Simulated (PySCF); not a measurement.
# Geometry relaxation, with input and output: C$_{3}$H$_{8}$ClOSi (part 1 of 2)

System: C$_{3}$H$_{8}$ClOSi, multiplicity 2.
Method: PBE0-D3(BJ)/def2-SVP geometry optimisation, gas phase (PySCF 2.14.0).

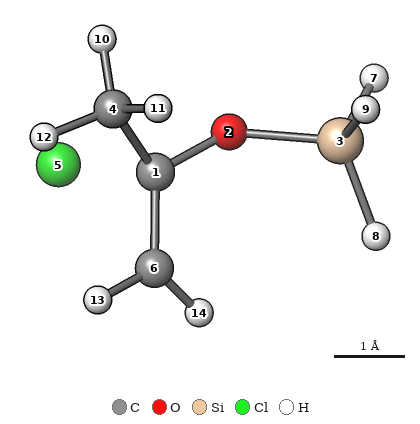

Fig. 1: The input geometry (ball-and-stick view, seen at a tilt; atoms are numbered from 1 in the order of the input). Sticks are drawn by distance; a stretched bond gets none, so the picture shows separate pieces.

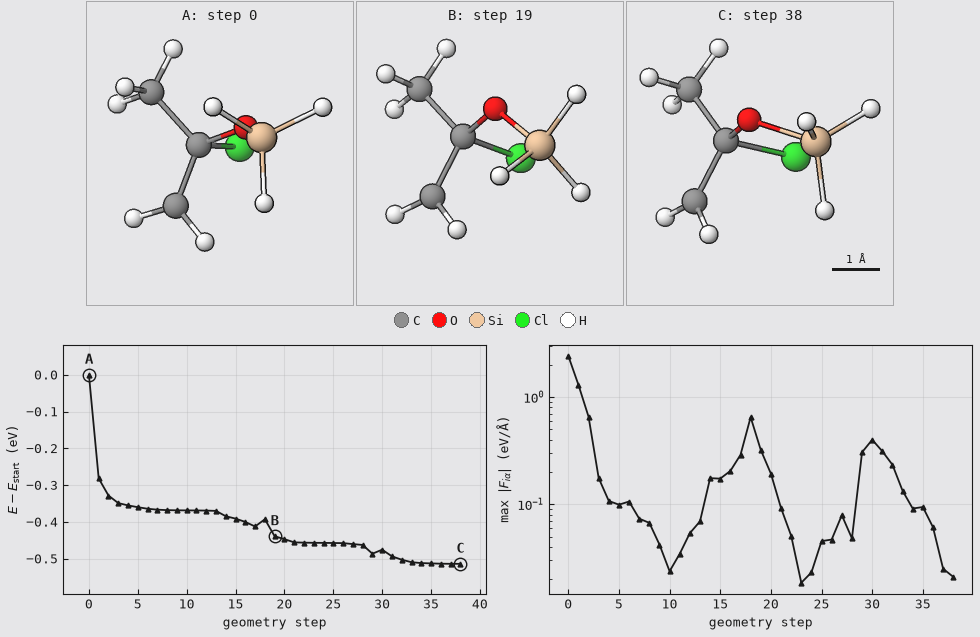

Fig. 2: Frames of the relaxation (ball-and-stick view, seen at a tilt) above the curves, on which the letters mark them (steps are counted from 0).

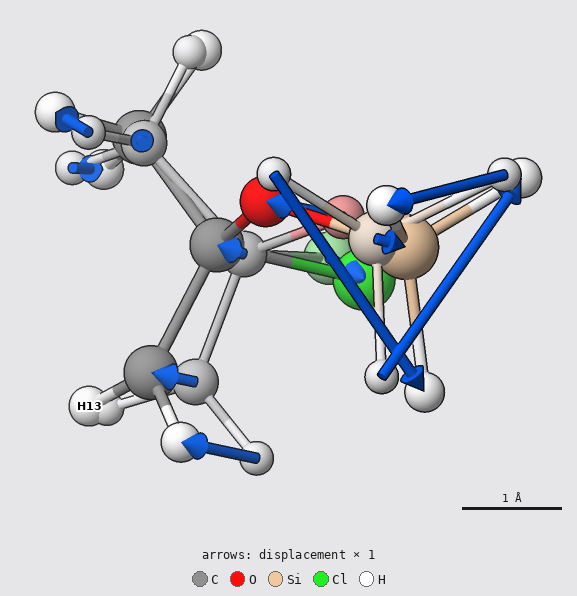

Fig. 3: Start (faint) and end (solid) with the displacements as blue arrows, at true length (ball-and-stick view, seen at a tilt). The two geometries are laid on each other by the best rigid fit. The largest move after the best rigid fit is that of H9, 2.91 Å. By element the largest moves are H 2.91 Å, O 1.03 Å, Cl 0.98 Å, C 0.53 Å, Si 0.36 Å. Among the contacts that change: C1–Cl5 2.031 → 1.930 Å, O2–Si3 1.610 → 1.686 Å, C1–C6 1.395 → 1.467 Å, C1–O2 1.330 → 1.368 Å. Among the angles that change: O2–C1–C6 120.6° → 113.7°, C1–O2–Si3 133.5° → 127.7°, O2–C1–Cl5 101.9° → 107.7°. After 38 geometry steps the energy has fallen by 0.514 eV. Largest force component: 2.4 eV/Å at the start, 0.021 eV/Å at the end. (Atoms are counted from 1 in the order of the input.)

These pictures come from the run below.

Input:
```
{"job": {"xc": "PBE0", "basis": "def2-SVP", "d3": "d3bj", "grid": 2, "kind": "geom", "shake": 0.01}, "charge": 0, "multiplicity": 2}
C     -0.554196    -0.142291    -0.285308
O      0.677936     0.100132    -0.723363
Si     2.134828    -0.003958    -0.047098
C     -1.243977     1.149435     0.155779
Cl    -1.534755    -0.576590    -2.009809
C     -0.834728    -1.298834     0.441674
H      2.975693     0.362317    -1.184874
H      2.449241    -1.339160     0.467708
H      2.235327     0.947476     1.099065
H     -1.158726     1.921071    -0.581144
H     -0.824149     1.478114     1.096708
H     -2.328169     0.965229     0.331555
H     -1.813571    -1.436520     0.901624
H     -0.187231    -2.141029     0.351894
```

The first line tells a small driver script what to run in PySCF; the rest is the geometry in Å.

Run as:
```bash
OMP_NUM_THREADS=1 python <driver script> task.json out
```

The program's output:
```
step   0  E = -943.13140299  max force = 0.047042
step   1  E = -943.14176284  max force = 0.025282
step   2  E = -943.14347139  max force = 0.012748
step   3  E = -943.14422623  max force = 0.003418
step   4  E = -943.14445792  max force = 0.002090
step   5  E = -943.14463666  max force = 0.001931
step   6  E = -943.14479252  max force = 0.002066
step   7  E = -943.14488564  max force = 0.001430
step   8  E = -943.14492981  max force = 0.001307
step   9  E = -943.14494827  max force = 0.000821
step  10  E = -943.14495556  max force = 0.000463
step  11  E = -943.14496367  max force = 0.000674
step  12  E = -943.14497535  max force = 0.001048
step  13  E = -943.14500600  max force = 0.001349
step  14  E = -943.14553992  max force = 0.003408
step  15  E = -943.14577808  max force = 0.003377
step  16  E = -943.14611032  max force = 0.003985
step  17  E = -943.14656589  max force = 0.005626
step  18  E = -943.14584131  max force = 0.012616
step  19  E = -943.14754233  max force = 0.006248
step  20  E = -943.14782840  max force = 0.003758
step  21  E = -943.14815295  max force = 0.001794
step  22  E = -943.14817953  max force = 0.000992
step  23  E = -943.14819669  max force = 0.000362
step  24  E = -943.14820236  max force = 0.000452
step  25  E = -943.14821444  max force = 0.000883
step  26  E = -943.14822714  max force = 0.000914
step  27  E = -943.14832215  max force = 0.001540
step  28  E = -943.14840935  max force = 0.000936
step  29  E = -943.14928342  max force = 0.005949
step  30  E = -943.14888288  max force = 0.007775
step  31  E = -943.14954744  max force = 0.006072
step  32  E = -943.14988493  max force = 0.004542
step  33  E = -943.15013441  max force = 0.002599
step  34  E = -943.15022136  max force = 0.001777
step  35  E = -943.15025301  max force = 0.001836
step  36  E = -943.15028248  max force = 0.001191
step  37  E = -943.15029470  max force = 0.000489
step  38  E = -943.15029647  max force = 0.000411
optimisation converged
```

Trajectory as extended XYZ (Å, eV, eV/Å), 34 of the 39 frames kept, from step=0 to step=38:
```
14
Properties=species:S:1:pos:R:3:forces:R:3 step=0 energy=-25663.91267
C    -0.5542   -0.1423   -0.2853   -1.5472   2.4190  -1.1884
O     0.6779    0.1001   -0.7234   -0.8304  -0.0968  -0.7870
Si    2.1348   -0.0040   -0.0471    1.5761   0.3352   0.7710
C    -1.2440    1.1494    0.1558   -1.1514  -1.4021   0.3108
Cl   -1.5348   -0.5766   -2.0098   -0.0397  -0.0477   0.1586
C    -0.8347   -1.2988    0.4417   -0.5745  -0.9559   1.0459
H     2.9757    0.3623   -1.1849    0.5898   0.1163  -0.1485
H     2.4492   -1.3392    0.4677    0.0962  -0.5513   0.1328
H     2.2353    0.9475    1.0991    0.0844   0.0719   0.0060
H    -1.1587    1.9211   -0.5811    0.2719   0.5992  -0.7321
H    -0.8242    1.4781    1.0967    0.4413   0.2542   0.5819
H    -2.3282    0.9652    0.3316    0.4778   0.0436  -0.1094
H    -1.8136   -1.4365    0.9016    0.0390   0.0689   0.0139
H    -0.1872   -2.1410    0.3519    0.5668  -0.8546  -0.0556
14
Properties=species:S:1:pos:R:3:forces:R:3 step=1 energy=-25664.19458
C    -0.6720   -0.1174   -0.4329    0.4924  -0.0213   1.3001
O     0.6306    0.1122   -0.8186    0.4436   0.1038  -0.3252
Si    2.1239   -0.0011   -0.0765   -0.2317  -0.0308  -0.0148
C    -1.2660    1.1338    0.1857    0.1164   0.1935   0.0093
Cl   -1.6028   -0.4664   -1.9075   -0.5820  -0.2726  -1.0763
C    -0.8127   -1.3164    0.4395    0.0218   0.2652  -0.0927
H     3.1239    0.3600   -1.1174   -0.0501  -0.0082   0.0051
H     2.3755   -1.3904    0.4111    0.0302   0.0139   0.0304
H     2.2180    0.9558    1.0659    0.0089  -0.0158   0.0501
H    -1.1736    1.9590   -0.5349   -0.0109   0.0040   0.0562
H    -0.7288    1.3979    1.1118    0.0194  -0.0487  -0.0697
H    -2.3214    0.9816    0.4221   -0.2095  -0.0017   0.0469
H    -1.7535   -1.4530    0.9685   -0.0723  -0.0950   0.1259
H    -0.1347   -2.1594    0.3100    0.0236  -0.0864  -0.0453
14
Properties=species:S:1:pos:R:3:forces:R:3 step=2 energy=-25664.24107
C    -0.6707   -0.1121   -0.4387    0.1154  -0.0584   0.6555
O     0.6320    0.1176   -0.8403   -0.2630  -0.0164  -0.3126
Si    2.1042   -0.0082   -0.0674    0.0090  -0.0356   0.0706
C    -1.2603    1.1467    0.1831   -0.1377  -0.0772  -0.3019
Cl   -1.6497   -0.4967   -1.9856    0.1917   0.0770   0.2869
C    -0.7968   -1.3047    0.4419    0.0722   0.0721  -0.3625
H     3.1177    0.3598   -1.0896   -0.0120   0.0052  -0.0054
H     2.3521   -1.3991    0.4181    0.0110   0.0120   0.0112
H     2.1816    0.9349    1.0899   -0.0176  -0.0195   0.0150
H    -1.1746    1.9754   -0.5330   -0.0055   0.0088   0.0175
H    -0.7031    1.4025    1.0975    0.0329  -0.0435  -0.0147
H    -2.3194    1.0018    0.4388    0.0280  -0.0046  -0.0118
H    -1.6998   -1.4856    1.0286   -0.0150   0.1304  -0.0350
H    -0.1068   -2.1360    0.2835   -0.0093  -0.0504  -0.0130
14
Properties=species:S:1:pos:R:3:forces:R:3 step=3 energy=-25664.26161
C    -0.6561   -0.1079   -0.4131    0.1220  -0.1207   0.1504
O     0.6351    0.1229   -0.8441   -0.1602   0.0689  -0.1547
Si    2.1066   -0.0117   -0.0718    0.0628  -0.0096   0.1051
C    -1.2680    1.1492    0.1804   -0.0326  -0.0825  -0.0926
Cl   -1.6347   -0.5061   -1.9548    0.0286   0.0019   0.0939
C    -0.7810   -1.3076    0.4462   -0.0975   0.1757  -0.1392
H     3.1162    0.3767   -1.0895    0.0015   0.0061  -0.0053
H     2.3633   -1.4066    0.3966   -0.0002   0.0003  -0.0029
H     2.1772    0.9114    1.1022   -0.0093  -0.0136   0.0072
H    -1.1899    1.9714   -0.5435    0.0097  -0.0189  -0.0010
H    -0.7136    1.4186    1.0920    0.0046   0.0215   0.0326
H    -2.3265    0.9931    0.4344    0.0651  -0.0077  -0.0105
H    -1.7043   -1.4467    1.0127    0.0541  -0.0449   0.0361
H    -0.1179   -2.1604    0.2789   -0.0487   0.0235  -0.0192
14
Properties=species:S:1:pos:R:3:forces:R:3 step=5 energy=-25664.27278
C    -0.6445   -0.1052   -0.4087   -0.0391   0.0419  -0.0957
O     0.6304    0.1347   -0.8745    0.0448   0.0006  -0.0839
Si    2.0867   -0.0200   -0.0664    0.0521  -0.0161   0.0677
C    -1.2576    1.1544    0.1606   -0.0013   0.0443   0.0703
Cl   -1.6586   -0.5402   -1.9178   -0.0103  -0.0156  -0.0498
C    -0.7558   -1.2927    0.4506    0.0126  -0.0625   0.0993
H     3.1143    0.4434   -1.0338   -0.0020   0.0080   0.0031
H     2.3565   -1.4336    0.3320    0.0055  -0.0005  -0.0177
H     2.1024    0.8317    1.1622   -0.0048   0.0019  -0.0025
H    -1.1979    1.9562   -0.5863   -0.0009   0.0065  -0.0049
H    -0.6955    1.4574    1.0589   -0.0096   0.0003  -0.0127
H    -2.3072    0.9902    0.4333   -0.0356   0.0101   0.0133
H    -1.6419   -1.4204    1.0739    0.0024  -0.0037   0.0288
H    -0.1250   -2.1594    0.2427   -0.0139  -0.0152  -0.0152
14
Properties=species:S:1:pos:R:3:forces:R:3 step=6 energy=-25664.27702
C    -0.6396   -0.1043   -0.4143   -0.0752   0.0948  -0.1062
O     0.6303    0.1400   -0.8961    0.0485  -0.0208  -0.0123
Si    2.0762   -0.0319   -0.0631    0.0003  -0.0027   0.0060
C    -1.2572    1.1608    0.1451    0.0046  -0.0009   0.0186
Cl   -1.6694   -0.5730   -1.9094    0.0426   0.0188   0.0259
C    -0.7335   -1.2795    0.4633   -0.0109  -0.0606   0.0916
H     3.1110    0.5070   -0.9826    0.0021   0.0062   0.0040
H     2.3698   -1.4595    0.2595    0.0062  -0.0011  -0.0152
H     2.0453    0.7507    1.2100   -0.0028   0.0017  -0.0015
H    -1.2113    1.9511   -0.6149   -0.0042   0.0071  -0.0040
H    -0.6881    1.4841    1.0320    0.0051  -0.0180  -0.0169
H    -2.3030    0.9956    0.4340   -0.0158  -0.0025  -0.0054
H    -1.5947   -1.3840    1.1247    0.0014  -0.0121   0.0275
H    -0.1295   -2.1609    0.2386   -0.0018  -0.0100  -0.0120
14
Properties=species:S:1:pos:R:3:forces:R:3 step=7 energy=-25664.27956
C    -0.6380   -0.1022   -0.4197   -0.0712   0.0681  -0.0736
O     0.6299    0.1453   -0.9105    0.0551  -0.0356   0.0543
Si    2.0685   -0.0461   -0.0619   -0.0442   0.0128  -0.0497
C    -1.2602    1.1672    0.1264   -0.0016  -0.0095  -0.0151
Cl   -1.6704   -0.6016   -1.9011    0.0545   0.0232   0.0550
C    -0.7165   -1.2633    0.4825   -0.0106  -0.0371   0.0372
H     3.1028    0.5779   -0.9268    0.0050   0.0028   0.0040
H     2.3956   -1.4837    0.1691    0.0039  -0.0028  -0.0064
H     1.9943    0.6533    1.2568    0.0006  -0.0009   0.0013
H    -1.2246    1.9468   -0.6454   -0.0040   0.0030   0.0031
H    -0.6859    1.5063    1.0036    0.0075  -0.0160  -0.0081
H    -2.3032    0.9999    0.4255   -0.0032  -0.0028  -0.0089
H    -1.5515   -1.3464    1.1801    0.0033  -0.0031   0.0137
H    -0.1346   -2.1574    0.2482    0.0048  -0.0022  -0.0068
14
Properties=species:S:1:pos:R:3:forces:R:3 step=8 energy=-25664.28076
C    -0.6398   -0.0995   -0.4214   -0.0306   0.0134  -0.0099
O     0.6298    0.1491   -0.9109    0.0416  -0.0156   0.0672
Si    2.0678   -0.0561   -0.0639   -0.0525   0.0144  -0.0583
C    -1.2672    1.1717    0.1143    0.0007  -0.0112  -0.0264
Cl   -1.6616   -0.6174   -1.8964    0.0256   0.0102   0.0325
C    -0.7102   -1.2518    0.4978   -0.0055  -0.0046  -0.0098
H     3.0969    0.6211   -0.8948    0.0027   0.0001   0.0022
H     2.4176   -1.4973    0.1032    0.0014  -0.0023   0.0013
H     1.9767    0.5852    1.2829    0.0027  -0.0029   0.0030
H    -1.2343    1.9462   -0.6629   -0.0003   0.0002   0.0040
H    -0.6936    1.5177    0.9888    0.0038  -0.0070   0.0005
H    -2.3101    1.0025    0.4134    0.0035  -0.0023  -0.0058
H    -1.5311   -1.3247    1.2131    0.0034   0.0054   0.0029
H    -0.1346   -2.1504    0.2634    0.0035   0.0024  -0.0032
14
Properties=species:S:1:pos:R:3:forces:R:3 step=9 energy=-25664.28126
C    -0.6420   -0.0977   -0.4196    0.0094  -0.0194   0.0205
O     0.6299    0.1523   -0.9036    0.0168   0.0081   0.0422
Si    2.0707   -0.0602   -0.0669   -0.0287   0.0031  -0.0335
C    -1.2736    1.1733    0.1093   -0.0014  -0.0022  -0.0140
Cl   -1.6520   -0.6227   -1.8944   -0.0049  -0.0057  -0.0019
C    -0.7107   -1.2467    0.5060   -0.0004   0.0122  -0.0227
H     3.0944    0.6381   -0.8872    0.0000  -0.0004  -0.0001
H     2.4292   -1.5025    0.0704    0.0003  -0.0012   0.0037
H     1.9824    0.5542    1.2926    0.0017  -0.0025   0.0022
H    -1.2384    1.9466   -0.6689    0.0023  -0.0010   0.0021
H    -0.7041    1.5207    0.9858   -0.0008   0.0008   0.0041
H    -2.3177    1.0026    0.4032    0.0031   0.0003  -0.0010
H    -1.5289   -1.3170    1.2249    0.0031   0.0058  -0.0011
H    -0.1328   -2.1447    0.2750   -0.0004   0.0021  -0.0005
14
Properties=species:S:1:pos:R:3:forces:R:3 step=10 energy=-25664.28146
C    -0.6425   -0.0960   -0.4166    0.0238  -0.0229   0.0134
O     0.6300    0.1568   -0.8972   -0.0068   0.0212   0.0200
Si    2.0732   -0.0627   -0.0695   -0.0015  -0.0069  -0.0090
C    -1.2787    1.1743    0.1071   -0.0019   0.0026  -0.0024
Cl   -1.6459   -0.6267   -1.8930   -0.0147  -0.0100  -0.0144
C    -0.7105   -1.2434    0.5105    0.0005   0.0119  -0.0133
H     3.0933    0.6464   -0.8849   -0.0007  -0.0006  -0.0011
H     2.4345   -1.5062    0.0503   -0.0004  -0.0003   0.0023
H     1.9901    0.5348    1.2980    0.0005  -0.0006   0.0001
H    -1.2413    1.9467   -0.6719    0.0026  -0.0005   0.0003
H    -0.7136    1.5238    0.9857   -0.0018   0.0025   0.0031
H    -2.3237    1.0019    0.3964    0.0005   0.0009   0.0007
H    -1.5282   -1.3129    1.2300    0.0018   0.0024  -0.0007
H    -0.1303   -2.1405    0.2817   -0.0019   0.0003   0.0010
14
Properties=species:S:1:pos:R:3:forces:R:3 step=12 energy=-25664.28200
C    -0.6412   -0.0865   -0.4046    0.0280  -0.0054  -0.0225
O     0.6310    0.1838   -0.8733   -0.0539   0.0409  -0.0267
Si    2.0829   -0.0750   -0.0789    0.0521  -0.0298   0.0368
C    -1.3007    1.1788    0.1005   -0.0037   0.0048   0.0126
Cl   -1.6243   -0.6440   -1.8890   -0.0079  -0.0056  -0.0093
C    -0.7037   -1.2281    0.5273   -0.0013  -0.0015   0.0188
H     3.0927    0.6709   -0.8740   -0.0015  -0.0010  -0.0023
H     2.4447   -1.5229   -0.0309   -0.0022   0.0016  -0.0026
H     2.0214    0.4555    1.3173   -0.0019   0.0050  -0.0041
H    -1.2583    1.9467   -0.6824   -0.0003   0.0012  -0.0016
H    -0.7543    1.5397    0.9864    0.0001   0.0003  -0.0030
H    -2.3483    0.9960    0.3732   -0.0030   0.0003   0.0008
H    -1.5205   -1.2968    1.2476   -0.0024  -0.0068   0.0006
H    -0.1149   -2.1218    0.3075   -0.0021  -0.0041   0.0024
14
Properties=species:S:1:pos:R:3:forces:R:3 step=13 energy=-25664.28283
C    -0.6376   -0.0722   -0.3893    0.0153   0.0077  -0.0481
O     0.6329    0.2234   -0.8423   -0.0666   0.0527  -0.0432
Si    2.0951   -0.0920   -0.0907    0.0694  -0.0432   0.0481
C    -1.3297    1.1841    0.0932   -0.0030   0.0032   0.0158
Cl   -1.5933   -0.6649   -1.8843    0.0038   0.0006   0.0033
C    -0.6927   -1.2070    0.5493   -0.0023  -0.0109   0.0412
H     3.0956    0.6957   -0.8568   -0.0011  -0.0012  -0.0020
H     2.4485   -1.5422   -0.1370   -0.0036   0.0021  -0.0037
H     2.0612    0.3521    1.3360   -0.0017   0.0073  -0.0051
H    -1.2837    1.9472   -0.6941   -0.0036   0.0020  -0.0020
H    -0.8076    1.5605    0.9874    0.0024  -0.0016  -0.0071
H    -2.3794    0.9849    0.3455   -0.0034  -0.0011   0.0005
H    -1.5108   -1.2775    1.2678   -0.0056  -0.0119   0.0003
H    -0.0922   -2.0959    0.3420    0.0002  -0.0058   0.0019
14
Properties=species:S:1:pos:R:3:forces:R:3 step=14 energy=-25664.29736
C    -0.6112   -0.0059   -0.2800   -0.0558   0.0356  -0.1753
O     0.6526    0.4111   -0.6133   -0.1213   0.1368  -0.0183
Si    2.1599   -0.1599   -0.1755    0.1720  -0.1347   0.0191
C    -1.4636    1.1957    0.0587   -0.0009   0.0019   0.0356
Cl   -1.3671   -0.7611   -1.8473    0.0459   0.0270   0.0338
C    -0.6751   -1.1085    0.6879    0.0157  -0.0395   0.1308
H     3.1117    0.8448   -0.7159    0.0033  -0.0025   0.0060
H     2.4484   -1.5028   -0.7635   -0.0412   0.0060   0.0028
H     2.2797   -0.2504    1.3107    0.0000   0.0168  -0.0014
H    -1.3649    1.9415   -0.7399   -0.0213  -0.0009  -0.0104
H    -1.0995    1.6344    1.0016    0.0028  -0.0005  -0.0215
H    -2.5188    0.9154    0.1701    0.0046  -0.0088   0.0044
H    -1.5230   -1.1821    1.3698   -0.0246  -0.0368  -0.0075
H    -0.0227   -1.9762    0.5633    0.0209  -0.0003   0.0018
14
Properties=species:S:1:pos:R:3:forces:R:3 step=15 energy=-25664.30384
C    -0.6074    0.0093   -0.2770   -0.0428  -0.0858  -0.1003
O     0.6554    0.4333   -0.6071   -0.0438   0.1736   0.0578
Si    2.1576   -0.1710   -0.1801    0.0620  -0.1009  -0.0072
C    -1.4772    1.1993    0.0588    0.0309   0.0010   0.0061
Cl   -1.3429   -0.7550   -1.8462    0.0073   0.0056   0.0227
C    -0.6590   -1.0949    0.6959    0.0152   0.0028   0.0575
H     3.1299    0.8175   -0.7136   -0.0066   0.0000  -0.0019
H     2.4047   -1.5143   -0.7837   -0.0149  -0.0024   0.0020
H     2.2804   -0.2779    1.3046    0.0086   0.0173  -0.0033
H    -1.3941    1.9438   -0.7430   -0.0140  -0.0029  -0.0075
H    -1.1186    1.6472    0.9988    0.0057   0.0053  -0.0076
H    -2.5271    0.9010    0.1730    0.0046  -0.0089   0.0059
H    -1.5103   -1.1950    1.3711   -0.0194  -0.0022  -0.0291
H     0.0150   -1.9469    0.5752    0.0072  -0.0023   0.0048
14
Properties=species:S:1:pos:R:3:forces:R:3 step=16 energy=-25664.31288
C    -0.5955    0.0346   -0.2647    0.1035  -0.2049   0.0066
O     0.6637    0.4886   -0.5733    0.0962   0.1322   0.1679
Si    2.1562   -0.1891   -0.1918   -0.1062   0.0037  -0.0866
C    -1.5017    1.1985    0.0602    0.0113   0.0145  -0.0362
Cl   -1.2803   -0.7492   -1.8410   -0.0361  -0.0321  -0.0059
C    -0.6308   -1.0685    0.7184   -0.0868   0.1200  -0.0688
H     3.1568    0.7747   -0.7166   -0.0053   0.0019  -0.0140
H     2.3176   -1.5222   -0.8428    0.0190  -0.0147   0.0086
H     2.3069   -0.3406    1.2859    0.0110   0.0086  -0.0027
H    -1.4498    1.9376   -0.7496    0.0018  -0.0077   0.0004
H    -1.1585    1.6675    0.9948    0.0087   0.0069   0.0069
H    -2.5392    0.8610    0.1778   -0.0086   0.0084   0.0104
H    -1.5168   -1.1998    1.3422    0.0198  -0.0471   0.0019
H     0.0779   -1.8967    0.6271   -0.0280   0.0103   0.0114
```

Time and hardware: the PBE0-D3(BJ)/def2-SVP geometry optimisation behind this (14 atoms in its input) needed 12 min of wall time on one thread of Arm Neoverse V1, with a peak memory of 0.7 GiB. The host was shared with other jobs.
